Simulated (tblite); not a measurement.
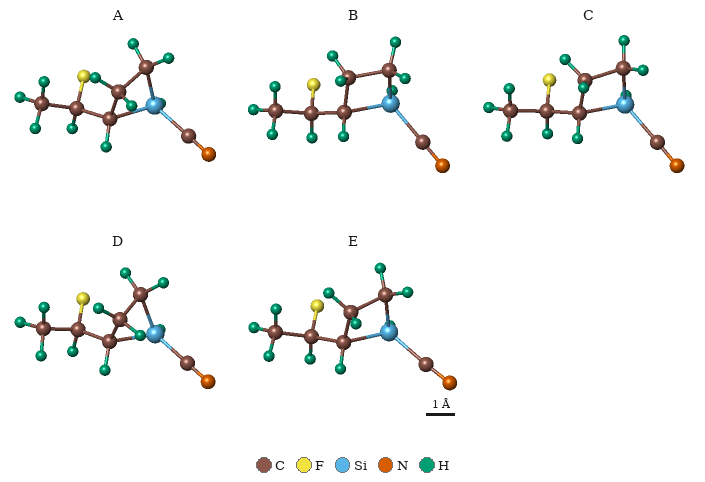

5 geometries from one relaxation of C$_{6}$H$_{10}$FNSi, in shuffled order. The picture is a ball-and-stick view, seen from a free direction.

The calculation used GFN2-xTB geometry optimisation, gas phase in tblite 0.8.0. 

Question: Put them in the order of the run, from the start to the converged end.

Answer: D, A, E, C, B. They are steps 0, 26, 48, 86, 142, at +29.8 kcal/mol, +2.42 kcal/mol, +1.09 kcal/mol, +0.40 kcal/mol relative to the last. After 142 geometry steps the energy has fallen by 29.8 kcal/mol. An H atom moves most after the best rigid fit: 1.68 Å. By element the largest moves are H 1.68 Å, N 1.11 Å, C 0.71 Å, F 0.47 Å, Si 0.17 Å. Among the contacts that change: C–Si 1.840 → 1.924 Å, C–Si 1.804 → 1.867 Å, C–C 1.484 → 1.546 Å, C–H 1.130 → 1.089 Å. Bond angles that change, for instance: C–C–C 90.1° → 100.0°, C–C–H 119.0° → 110.1°, C–Si–H 116.1° → 108.3°. Among other motions, torsion angles change about C–C by about 60°, C–C by about 60°, C–Si by about 40°.

Timing: the GFN2-xTB geometry optimisation behind this (19 atoms in its input) took 2 s of wall time on one thread of Arm Neoverse N1, with a peak memory of 0.18 GiB. The host was shared with other jobs.
